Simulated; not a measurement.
CeSb: space group P4/nmm (No. 129), a = 5.182 Å, b = 5.182 Å, c = 6.530 Å, α = 90.00°, β = 90.00°, γ = 90.00°. The structure is the input geometry of an electronic-structure calculation and need not be at equilibrium. It was generated, so it need not be a known form of this composition. Forms under 0.4 % of the area are left out.

Question: Which faces does the BFDH rule predict for this crystal?

Answer: The forms computed, by share of the surface:

```json
{"form": "{101}", "faces": "8", "d (Å)": "4.059", "share of area (%)": "44.9"}
{"form": "{001}", "faces": "2", "d (Å)": "6.530", "share of area (%)": "32.3"}
{"form": "{110}", "faces": "4", "d (Å)": "3.664", "share of area (%)": "22.8"}
```

Widths along a, b and c stand as 1.00 : 1.00 : 0.49.

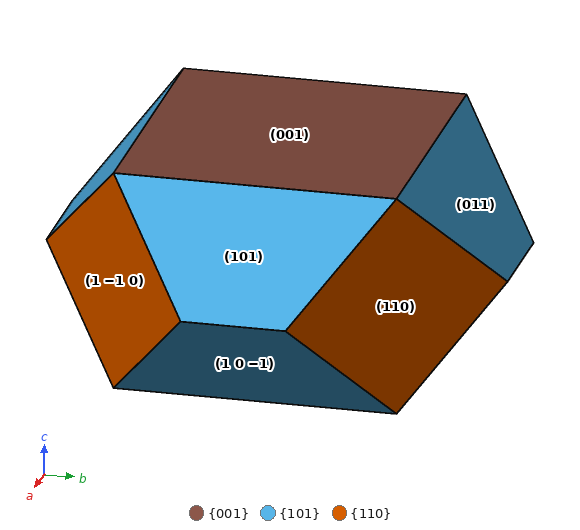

The computed shape, faces indexed. The rule is geometric and ignores bonding and growth conditions.

Run time: the PBEsol cell relaxation behind this (4 atoms in its input) was stopped at its time limit after 5.2 min of wall time on 4 threads (processor not recorded). The program was a development build.
